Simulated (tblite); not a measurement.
## Geometry relaxation of C$_{5}$H$_{11}$NO$_{3}$Si (part 1 of 3)

- system: C$_{5}$H$_{11}$NO$_{3}$Si, SMILES CC(=O)N[SiH]1OCCCO1
- method: GFN2-xTB geometry optimisation, gas phase (tblite 0.8.0)

It belongs to a series of runs on one base structure; here: H on Si replaced by NHCOCH3.

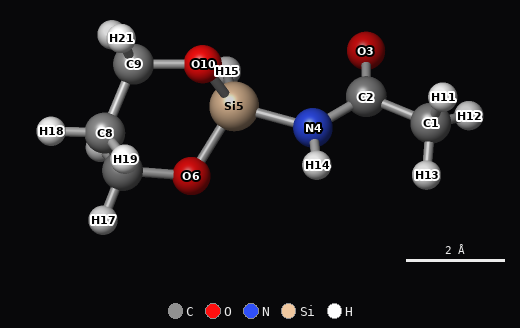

*The starting structure (ball-and-stick view, seen at a tilt; atoms are numbered from 1 in the order of the input).*

Input:
```
{"job": {"kind": "relax", "xc": "GFN2-xTB", "basis": "xTB"}, "charge": 0, "multiplicity": 1}
C      3.940900     0.003000     0.527200
C      2.660400     0.752900     0.179200
O      2.661300     1.967400     0.096900
N      1.585900    -0.069000     0.030900
Si     0.012200     0.510600    -0.314300
O     -0.692500    -0.620100    -1.321700
C     -2.112300    -0.643500    -1.357900
C     -2.723500    -0.777100     0.044700
C     -2.292000     0.381900     0.932800
O     -0.885400     0.460600     1.080200
H      4.001700    -0.105000     1.611900
H      4.790400     0.566500     0.161900
H      3.939300    -0.983200     0.074100
H      1.655900    -1.076800     0.134400
H     -0.046800     1.851200    -0.954500
H     -2.492100     0.249000    -1.856200
H     -2.405900    -1.506100    -1.959100
H     -3.822800    -0.825400    -0.030300
H     -2.380900    -1.715700     0.497400
H     -2.679600     1.340900     0.556700
H     -2.723000     0.254800     1.937700
```

The first line tells a small driver script what to run in tblite; the rest is the geometry in Å.

Hardware: 1 CPU thread, shared host.

Run as:
```bash
OMP_NUM_THREADS=1 python <driver script> task.json out
```

The program's output:
```
step      E/eV     max force
  0    -906.26841    1.459
  1    -906.34052    0.934
  2    -906.37709    0.862
  3    -906.39494    0.439
  4    -906.40395    0.247
  5    -906.40938    0.185
  6    -906.41350    0.229
  7    -906.41754    0.151
  8    -906.42003    0.112
  9    -906.42255    0.149
 10    -906.42549    0.192
 11    -906.42869    0.188
 12    -906.43127    0.107
 13    -906.43299    0.094
 14    -906.43435    0.117
 15    -906.43570    0.093
 16    -906.43699    0.098
 17    -906.43827    0.079
 18    -906.43952    0.091
 19    -906.44055    0.070
 20    -906.44125    0.065
 21    -906.44174    0.059
 22    -906.44220    0.064
 23    -906.44269    0.062
 24    -906.44310    0.047
 25    -906.44344    0.047
 26    -906.44382    0.052
 27    -906.44437    0.077
 28    -906.44514    0.075
 29    -906.44599    0.063
 30    -906.44673    0.057
 31    -906.44727    0.057
 32    -906.44770    0.056
 33    -906.44810    0.045
 34    -906.44848    0.043
 35    -906.44888    0.046
 36    -906.44933    0.048
 37    -906.44980    0.056
 38    -906.45025    0.057
 39    -906.45065    0.043
 40    -906.45101    0.054
 41    -906.45133    0.056
 42    -906.45167    0.047
 43    -906.45207    0.055
 44    -906.45248    0.052
 45    -906.45282    0.043
 46    -906.45306    0.041
 47    -906.45325    0.037
 48    -906.45348    0.045
 49    -906.45377    0.046
 50    -906.45415    0.073
 51    -906.45470    0.093
 52    -906.45553    0.095
 53    -906.45662    0.116
 54    -906.45768    0.103
 55    -906.45830    0.047
 56    -906.45859    0.040
 57    -906.45879    0.062
 58    -906.45907    0.074
 59    -906.45935    0.047
 60    -906.45964    0.028
 61    -906.45974    0.029
 62    -906.46000    0.040
 63    -906.46019    0.037
 64    -906.46045    0.041
 65    -906.46074    0.051
 66    -906.46107    0.045
 67    -906.46134    0.034
 68    -906.46153    0.031
 69    -906.46172    0.042
 70    -906.46198    0.058
 71    -906.46226    0.059
 72    -906.46260    0.043
 73    -906.46297    0.050
 74    -906.46331    0.056
 75    -906.46370    0.073
 76    -906.46420    0.069
 77    -906.46459    0.053
 78    -906.46487    0.044
 79    -906.46513    0.047
 80    -906.46541    0.068
 81    -906.46571    0.085
 82    -906.46604    0.062
 83    -906.46651    0.050
 84    -906.46684    0.053
 85    -906.46753    0.070
 86    -906.46799    0.060
 87    -906.46830    0.046
 88    -906.46859    0.037
 89    -906.46885    0.031
 90    -906.46930    0.039
 91    -906.46957    0.037
 92    -906.47020    0.047
 93    -906.47078    0.057
 94    -906.47116    0.067
 95    -906.47162    0.047
 96    -906.47197    0.039
 97    -906.47236    0.041
 98    -906.47254    0.037
 99    -906.47290    0.036
100    -906.47313    0.030
101    -906.47329    0.028
102    -906.47344    0.028
103    -906.47363    0.039
104    -906.47388    0.043
105    -906.47416    0.034
106    -906.47438    0.030
107    -906.47451    0.021
108    -906.47460    0.029
109    -906.47469    0.019
110    -906.47477    0.017
111    -906.47483    0.014
112    -906.47489    0.015
113    -906.47494    0.013
114    -906.47500    0.014
115    -906.47504    0.015
116    -906.47507    0.014
117    -906.47509    0.010
118    -906.47511    0.009
```

Trajectory as extended XYZ (Å, eV, eV/Å), 23 of the 119 frames kept, from step=0 to step=118:
```
21
Properties=species:S:1:pos:R:3:forces:R:3 step=0 energy=-906.26841
C     3.9409    0.0030    0.5272   -0.2420  -0.1120  -0.0900
C     2.6604    0.7529    0.1792    0.7240   0.0280   0.3510
O     2.6613    1.9674    0.0969   -0.7080  -1.0300  -0.1460
N     1.5859   -0.0690    0.0309   -0.1100   0.2830  -0.0630
Si    0.0122    0.5106   -0.3143   -1.4160   0.2410  -0.2570
O    -0.6925   -0.6201   -1.3217   -0.1460   0.6340   0.4110
C    -2.1123   -0.6435   -1.3579    0.2830  -0.3420   0.3070
C    -2.7235   -0.7771    0.0447   -0.0350  -0.0700  -0.2300
C    -2.2920    0.3819    0.9328   -0.0890   0.1580   0.4570
O    -0.8854    0.4606    1.0802   -0.0430   0.1010  -0.6910
H     4.0017   -0.1050    1.6119    0.0470   0.0700  -0.1380
H     4.7904    0.5665    0.1619    0.1070   0.0740   0.1100
H     3.9393   -0.9832    0.0741    0.0540  -0.0810   0.0090
H     1.6559   -1.0768    0.1344    0.4770   0.3940   0.0300
H    -0.0468    1.8512   -0.9545    0.1140  -0.5580   0.2920
H    -2.4921    0.2490   -1.8562    0.0630   0.2030   0.0570
H    -2.4059   -1.5061   -1.9591    0.1070  -0.1040  -0.0760
H    -3.8228   -0.8254   -0.0303    0.4060   0.1530   0.0050
H    -2.3809   -1.7157    0.4974    0.0510   0.1800  -0.1080
H    -2.6796    1.3409    0.5567    0.1400  -0.1660  -0.1720
H    -2.7230    0.2548    1.9377    0.2180  -0.0570  -0.0580
21
Properties=species:S:1:pos:R:3:forces:R:3 step=5 energy=-906.40938
C     3.9409   -0.0091    0.5225   -0.1390   0.0210  -0.0330
C     2.6571    0.7293    0.1891    0.0470   0.0180  -0.0310
O     2.6108    1.9317    0.0850   -0.1060   0.0830  -0.0230
N     1.5625   -0.0534    0.0267    0.0270  -0.1180   0.0460
Si   -0.0270    0.5208   -0.3191   -0.1220   0.0040  -0.0030
O    -0.7054   -0.5925   -1.3131    0.0600   0.0390  -0.0250
C    -2.1095   -0.6501   -1.3507    0.0690  -0.0140   0.0230
C    -2.7165   -0.7750    0.0431   -0.0120  -0.0510  -0.0170
C    -2.2996    0.3838    0.9403    0.0040   0.0470   0.0510
O    -0.9016    0.4764    1.0579    0.0400   0.0950   0.0390
H     4.0084   -0.1025    1.6054    0.0130  -0.0300  -0.0190
H     4.7943    0.5688    0.1739   -0.0680  -0.0240   0.0250
H     3.9473   -0.9973    0.0731    0.0650  -0.0300   0.0100
H     1.6947   -1.0434    0.1360    0.0710  -0.1710   0.0110
H    -0.0387    1.8291   -0.9410    0.0380   0.0750  -0.0130
H    -2.4844    0.2527   -1.8423   -0.0610   0.0640   0.0060
H    -2.3878   -1.5144   -1.9620    0.0670  -0.0110   0.0090
H    -3.8027   -0.8106   -0.0336   -0.0180   0.0340  -0.0110
H    -2.3710   -1.7067    0.4922    0.0670  -0.0100   0.0120
H    -2.6760    1.3312    0.5402   -0.0930  -0.0150  -0.0500
H    -2.7048    0.2481    1.9486    0.0540  -0.0040  -0.0070
21
Properties=species:S:1:pos:R:3:forces:R:3 step=11 energy=-906.42869
C     3.9215   -0.0081    0.5164    0.0580  -0.0070   0.0110
C     2.6360    0.7193    0.1832   -0.0650  -0.1760   0.0160
O     2.5607    1.9202    0.0733   -0.0250  -0.0170  -0.0050
N     1.5568   -0.0896    0.0397   -0.0460   0.0030  -0.0110
Si   -0.0213    0.5328   -0.3152    0.0890  -0.0410   0.0400
O    -0.6959   -0.5689   -1.3167   -0.0070  -0.0120  -0.0470
C    -2.0961   -0.6439   -1.3484   -0.0510   0.0110   0.0120
C    -2.7023   -0.7772    0.0463    0.0280  -0.0050   0.0110
C    -2.2974    0.3916    0.9412   -0.0450  -0.0130  -0.0350
O    -0.9029    0.5201    1.0560   -0.0280   0.0450   0.0130
H     3.9979   -0.1124    1.5955   -0.0420   0.0230   0.0890
H     4.7713    0.5711    0.1765    0.0700   0.1120  -0.0380
H     3.9603   -0.9983    0.0745   -0.0540  -0.0370  -0.0750
H     1.7202   -1.0815    0.1360   -0.0770   0.0780  -0.0220
H    -0.0195    1.8422   -0.9364    0.0580   0.0470  -0.0160
H    -2.4984    0.2566   -1.8304    0.0400  -0.0230  -0.0070
H    -2.3578   -1.5139   -1.9594    0.0150   0.0220   0.0050
H    -3.7904   -0.8040   -0.0356    0.0590  -0.0460   0.0190
H    -2.3492   -1.7064    0.4951    0.0150   0.0000   0.0070
H    -2.7133    1.3178    0.5280    0.0090   0.0300   0.0240
H    -2.6890    0.2496    1.9525    0.0000   0.0060   0.0060
21
Properties=species:S:1:pos:R:3:forces:R:3 step=16 energy=-906.43699
C     3.9232   -0.0089    0.5160   -0.0560   0.0060  -0.0170
C     2.6242    0.6951    0.1842   -0.0160   0.0500   0.0000
O     2.5320    1.8959    0.0692    0.0260  -0.0080   0.0180
N     1.5475   -0.1125    0.0465   -0.0140   0.0010   0.0000
Si   -0.0156    0.5409   -0.3129   -0.0060   0.0360  -0.0220
O    -0.6899   -0.5548   -1.3232   -0.0030   0.0170   0.0380
C    -2.0896   -0.6397   -1.3461    0.0140  -0.0060  -0.0140
C    -2.6877   -0.7798    0.0502   -0.0010   0.0140  -0.0020
C    -2.3007    0.3982    0.9393    0.0100   0.0110   0.0110
O    -0.9084    0.5539    1.0523    0.0010  -0.0120  -0.0390
H     3.9821   -0.1113    1.6004    0.0450  -0.0100  -0.0740
H     4.7625    0.5937    0.1737   -0.0610  -0.0500   0.0580
H     3.9569   -0.9961    0.0604    0.0620   0.0400   0.0260
H     1.7053   -1.1039    0.1303   -0.0620  -0.0270  -0.0050
H     0.0107    1.8535   -0.9346    0.0390  -0.0350   0.0050
H    -2.4980    0.2566   -1.8286    0.0120   0.0060   0.0040
H    -2.3426   -1.5099   -1.9581   -0.0230  -0.0210  -0.0100
H    -3.7739   -0.8189   -0.0300   -0.0100  -0.0440   0.0110
H    -2.3297   -1.7071    0.5002    0.0520   0.0360   0.0010
H    -2.7330    1.3191    0.5296    0.0080   0.0010   0.0010
H    -2.6839    0.2528    1.9533   -0.0170  -0.0030   0.0110
21
Properties=species:S:1:pos:R:3:forces:R:3 step=21 energy=-906.44174
C     3.9136   -0.0101    0.5126    0.0310  -0.0140   0.0140
C     2.6112    0.6832    0.1855    0.0240   0.0110   0.0100
O     2.5185    1.8842    0.0724   -0.0170   0.0060   0.0160
N     1.5350   -0.1241    0.0497    0.0070   0.0160   0.0030
Si   -0.0153    0.5504   -0.3151   -0.0330   0.0000  -0.0110
O    -0.6878   -0.5467   -1.3228   -0.0050  -0.0230  -0.0080
C    -2.0861   -0.6383   -1.3467   -0.0070   0.0080   0.0050
C    -2.6789   -0.7794    0.0522    0.0010  -0.0050   0.0010
C    -2.3039    0.4047    0.9391   -0.0010   0.0050  -0.0080
O    -0.9130    0.5728    1.0450    0.0010  -0.0050   0.0170
H     3.9834   -0.1151    1.5933   -0.0150  -0.0480   0.0310
H     4.7467    0.6035    0.1838    0.0040   0.0270  -0.0310
H     3.9706   -0.9918    0.0526    0.0100  -0.0260  -0.0050
H     1.6743   -1.1193    0.1248    0.0170   0.0120   0.0080
H     0.0441    1.8580   -0.9369   -0.0070   0.0150  -0.0290
H    -2.4933    0.2584   -1.8280   -0.0290   0.0040  -0.0080
H    -2.3387   -1.5106   -1.9582   -0.0060   0.0160   0.0120
H    -3.7645   -0.8437   -0.0219    0.0000  -0.0150   0.0110
H    -2.2987   -1.6965    0.5044    0.0420   0.0120   0.0020
H    -2.7424    1.3230    0.5314   -0.0220  -0.0030  -0.0070
H    -2.6837    0.2545    1.9549    0.0040   0.0090  -0.0220
21
Properties=species:S:1:pos:R:3:forces:R:3 step=27 energy=-906.44437
C     3.9151   -0.0148    0.5144   -0.0270   0.0020  -0.0110
C     2.6100    0.6793    0.1925   -0.0480  -0.0490   0.0170
O     2.5142    1.8806    0.0865    0.0290   0.0340   0.0160
N     1.5305   -0.1240    0.0524   -0.0090  -0.0030  -0.0040
Si   -0.0191    0.5562   -0.3207    0.0670  -0.0320   0.0200
O    -0.6906   -0.5458   -1.3250   -0.0210   0.0320  -0.0180
C    -2.0893   -0.6346   -1.3477   -0.0280  -0.0060   0.0130
C    -2.6722   -0.7808    0.0549    0.0130   0.0060   0.0000
C    -2.3075    0.4113    0.9356   -0.0110  -0.0200  -0.0180
O    -0.9166    0.5835    1.0406   -0.0130   0.0360  -0.0310
H     3.9818   -0.1382    1.5942    0.0150   0.0120   0.0010
H     4.7375    0.6128    0.1839    0.0300  -0.0090   0.0360
H     3.9824   -0.9926    0.0466   -0.0200  -0.0030  -0.0350
H     1.6668   -1.1203    0.1260    0.0110   0.0290   0.0000
H     0.0539    1.8600   -0.9515   -0.0270  -0.0110  -0.0100
H    -2.5027    0.2611   -1.8290    0.0120  -0.0240   0.0240
H    -2.3439   -1.5078   -1.9562   -0.0040   0.0070  -0.0080
H    -3.7576   -0.8675   -0.0096    0.0400  -0.0190   0.0200
H    -2.2612   -1.6857    0.5070   -0.0170   0.0170  -0.0130
H    -2.7552    1.3251    0.5260    0.0120  -0.0170  -0.0020
H    -2.6852    0.2593    1.9512   -0.0040   0.0200   0.0030
21
Properties=species:S:1:pos:R:3:forces:R:3 step=32 energy=-906.44770
C     3.9118   -0.0240    0.5149    0.0100  -0.0030   0.0050
C     2.6043    0.6722    0.2088    0.0300   0.0470  -0.0050
O     2.5161    1.8760    0.1182   -0.0360  -0.0100   0.0120
N     1.5246   -0.1276    0.0580    0.0090   0.0160   0.0030
Si   -0.0180    0.5604   -0.3286   -0.0330   0.0200  -0.0250
O    -0.6990   -0.5307   -1.3389    0.0190  -0.0260   0.0040
C    -2.0972   -0.6313   -1.3475    0.0220   0.0000  -0.0060
C    -2.6566   -0.7852    0.0614   -0.0010  -0.0130   0.0070
C    -2.3139    0.4208    0.9280    0.0240   0.0150   0.0040
O    -0.9259    0.6186    1.0240    0.0220  -0.0060   0.0080
H     3.9832   -0.1696    1.5919   -0.0030  -0.0150  -0.0090
H     4.7305    0.6188    0.2019    0.0100  -0.0310   0.0210
H     3.9868   -0.9894    0.0215   -0.0230   0.0170  -0.0100
H     1.6670   -1.1226    0.1292   -0.0220  -0.0040  -0.0130
H     0.0558    1.8557   -0.9774    0.0180   0.0020   0.0050
H    -2.5188    0.2623   -1.8219   -0.0250   0.0160   0.0100
H    -2.3531   -1.5032   -1.9572    0.0090  -0.0040  -0.0020
H    -3.7375   -0.9106    0.0182   -0.0200  -0.0040  -0.0010
H    -2.2079   -1.6722    0.5097   -0.0040  -0.0260   0.0200
H    -2.7748    1.3239    0.5111   -0.0190  -0.0070  -0.0160
H    -2.6866    0.2746    1.9469    0.0140   0.0160  -0.0100
21
Properties=species:S:1:pos:R:3:forces:R:3 step=38 energy=-906.45025
C     3.9092   -0.0281    0.5165   -0.0060  -0.0070   0.0010
C     2.6033    0.6776    0.2211   -0.0130   0.0120   0.0110
O     2.5079    1.8814    0.1478    0.0250   0.0280   0.0070
N     1.5225   -0.1200    0.0588   -0.0050  -0.0040  -0.0170
Si   -0.0175    0.5674   -0.3412   -0.0130   0.0090   0.0030
O    -0.7006   -0.5296   -1.3452   -0.0130   0.0180  -0.0010
C    -2.0994   -0.6325   -1.3456   -0.0010  -0.0180   0.0300
C    -2.6452   -0.7945    0.0696   -0.0050   0.0000   0.0030
C    -2.3126    0.4276    0.9205   -0.0100  -0.0240  -0.0040
O    -0.9261    0.6387    1.0098   -0.0220   0.0090  -0.0060
H     3.9802   -0.2030    1.5886   -0.0320  -0.0220   0.0080
H     4.7398    0.6083    0.2245   -0.0180   0.0200  -0.0100
H     3.9737   -0.9797   -0.0032   -0.0050  -0.0170  -0.0100
H     1.6567   -1.1166    0.1224    0.0130  -0.0130  -0.0150
H     0.0638    1.8573   -0.9965    0.0150   0.0230  -0.0160
H    -2.5350    0.2637   -1.8071    0.0420  -0.0350   0.0160
H    -2.3560   -1.5014   -1.9599    0.0050   0.0080   0.0130
H    -3.7251   -0.9388    0.0374    0.0140   0.0130  -0.0040
H    -2.1785   -1.6728    0.5201   -0.0110   0.0220  -0.0050
H    -2.7905    1.3173    0.4906    0.0350  -0.0220   0.0010
H    -2.6796    0.2946    1.9431    0.0070   0.0000  -0.0070
21
Properties=species:S:1:pos:R:3:forces:R:3 step=43 energy=-906.45207
C     3.9013   -0.0343    0.5174   -0.0220  -0.0080  -0.0060
C     2.5978    0.6817    0.2328   -0.0090  -0.0360  -0.0130
O     2.5056    1.8867    0.1756    0.0070  -0.0120   0.0110
N     1.5179   -0.1150    0.0543   -0.0040   0.0210  -0.0080
Si   -0.0186    0.5803   -0.3514    0.0380  -0.0050   0.0050
O    -0.7013   -0.5225   -1.3488    0.0200  -0.0130   0.0110
C    -2.0980   -0.6379   -1.3377    0.0050   0.0110  -0.0220
C    -2.6352   -0.8029    0.0786    0.0140   0.0060  -0.0020
C    -2.3132    0.4300    0.9149    0.0120   0.0180   0.0040
O    -0.9303    0.6613    0.9961    0.0280   0.0000   0.0070
H     3.9641   -0.2396    1.5850   -0.0100   0.0020  -0.0050
H     4.7339    0.6072    0.2411   -0.0210   0.0020   0.0210
H     3.9629   -0.9735   -0.0256    0.0020   0.0010  -0.0100
H     1.6517   -1.1135    0.1093    0.0070   0.0500  -0.0220
H     0.0805    1.8658   -1.0164   -0.0070  -0.0110   0.0050
H    -2.5373    0.2577   -1.7917   -0.0190   0.0160  -0.0230
H    -2.3550   -1.5022   -1.9567    0.0100  -0.0310   0.0150
H    -3.7129   -0.9595    0.0519    0.0000  -0.0010   0.0010
H    -2.1526   -1.6698    0.5309   -0.0090  -0.0230   0.0170
H    -2.7973    1.3079    0.4721   -0.0240   0.0210   0.0050
H    -2.6730    0.3087    1.9406   -0.0160  -0.0080   0.0090
21
Properties=species:S:1:pos:R:3:forces:R:3 step=48 energy=-906.45348
C     3.8924   -0.0414    0.5171    0.0200   0.0010   0.0050
C     2.5960    0.6853    0.2375    0.0210   0.0370   0.0010
O     2.5111    1.8916    0.1966   -0.0060  -0.0040   0.0020
N     1.5161   -0.1044    0.0459    0.0070  -0.0110  -0.0010
Si   -0.0175    0.5881   -0.3573   -0.0430   0.0100  -0.0030
O    -0.6980   -0.5228   -1.3473   -0.0030   0.0030  -0.0080
C    -2.0947   -0.6419   -1.3346    0.0090  -0.0120   0.0080
C    -2.6278   -0.8063    0.0840   -0.0090   0.0080   0.0010
C    -2.3103    0.4334    0.9130   -0.0050   0.0040   0.0060
O    -0.9277    0.6718    0.9911   -0.0180   0.0090   0.0070
H     3.9474   -0.2633    1.5817   -0.0060  -0.0130  -0.0060
H     4.7259    0.6051    0.2581    0.0150  -0.0090   0.0130
H     3.9537   -0.9708   -0.0430    0.0110   0.0100   0.0010
H     1.6532   -1.1009    0.0908   -0.0040  -0.0390  -0.0220
H     0.0860    1.8698   -1.0278   -0.0170   0.0000   0.0020
H    -2.5393    0.2527   -1.7883    0.0020  -0.0280  -0.0160
H    -2.3497   -1.5110   -1.9486    0.0120  -0.0030   0.0050
H    -3.7053   -0.9661    0.0587   -0.0070   0.0100  -0.0020
H    -2.1476   -1.6732    0.5413    0.0090   0.0230  -0.0100
H    -2.8015    1.3055    0.4640    0.0030   0.0030   0.0210
H    -2.6714    0.3157    1.9394    0.0100   0.0030  -0.0050
21
Properties=species:S:1:pos:R:3:forces:R:3 step=54 energy=-906.45768
C     3.8762   -0.0600    0.5198   -0.0040   0.0050   0.0100
C     2.5915    0.6951    0.2559   -0.0320  -0.0850   0.0140
O     2.5116    1.9016    0.2734   -0.0170  -0.0130  -0.0130
N     1.5102   -0.0843    0.0176    0.0060   0.0040  -0.0060
Si   -0.0260    0.6168   -0.3715    0.1020  -0.0110   0.0050
O    -0.6917   -0.5126   -1.3486   -0.0110   0.0130   0.0110
C    -2.0832   -0.6638   -1.3242   -0.0320   0.0030  -0.0150
C    -2.6041   -0.8040    0.1016   -0.0150  -0.0040  -0.0110
C    -2.3128    0.4560    0.9099    0.0030  -0.0110  -0.0110
O    -0.9370    0.7316    0.9729    0.0280  -0.0020  -0.0210
H     3.8882   -0.3688    1.5638    0.0120   0.0050   0.0060
H     4.7245    0.5937    0.3407    0.0130   0.0030   0.0150
H     3.9486   -0.9452   -0.1066    0.0130   0.0180  -0.0200
H     1.6477   -1.0841   -0.0050    0.0030   0.0680  -0.0020
H     0.0816    1.8833   -1.0673   -0.0140   0.0400   0.0030
H    -2.5544    0.2030   -1.8034    0.0090   0.0070  -0.0060
H    -2.3153   -1.5550   -1.9145   -0.0250  -0.0280   0.0180
H    -3.6769   -0.9894    0.0878   -0.0270  -0.0090  -0.0030
H    -2.0969   -1.6502    0.5679   -0.0080   0.0130   0.0270
H    -2.8314    1.3116    0.4611    0.0010  -0.0010  -0.0210
H    -2.6594    0.3418    1.9409   -0.0070  -0.0160   0.0190
```

The GFN2-xTB geometry optimisation behind this (21 atoms in its input) took 1.8 s (wall time) on one thread of Arm Neoverse N1, with a peak memory of 0.18 GiB. The machine was shared with other jobs.
